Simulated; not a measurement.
# The band structure of 1T-HgBr₂ bilayer

1T-HgBr₂ bilayer, a = 3.977 Å in the plane. These bands were computed with LDA (a plane-wave cutoff of 420 eV and 18 × 18 × 1 k-points). Zero is the top of the valence band.

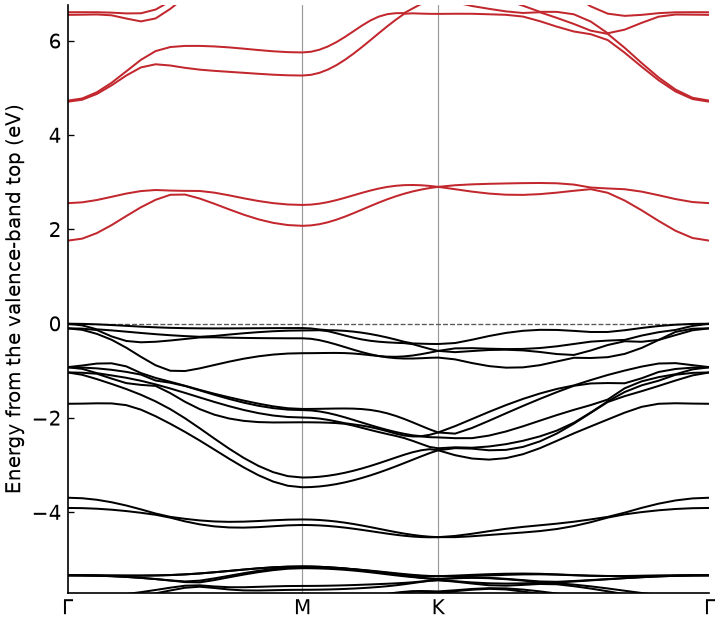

Both band edges lie at Γ on this path. The smallest gap on the path, 1.76 eV, is a vertical one to within 0.01 eV. The uppermost set of filled bands, ten in number, spans 3.5 eV on these lines. A gap of 0.2 eV parts them from the next set. LDA as a rule gives too small a gap, so the measured one is probably larger. Spin–orbit coupling is left out.

| point | highest filled (eV) | lowest empty (eV) | difference (eV) |
| --- | --- | --- | --- |
| Γ | 0.00 | 1.76 | 1.76 |
| M | −0.09 | 2.08 | 2.17 |
| K | −0.43 | 2.90 | 3.33 |

The run (SCF, bands and DOS, LDA, HgBr2, 6 atoms, k-mesh 18×18×1, cutoff 420 eV) took 30 s on 4 threads of Arm Neoverse V2, shared host.
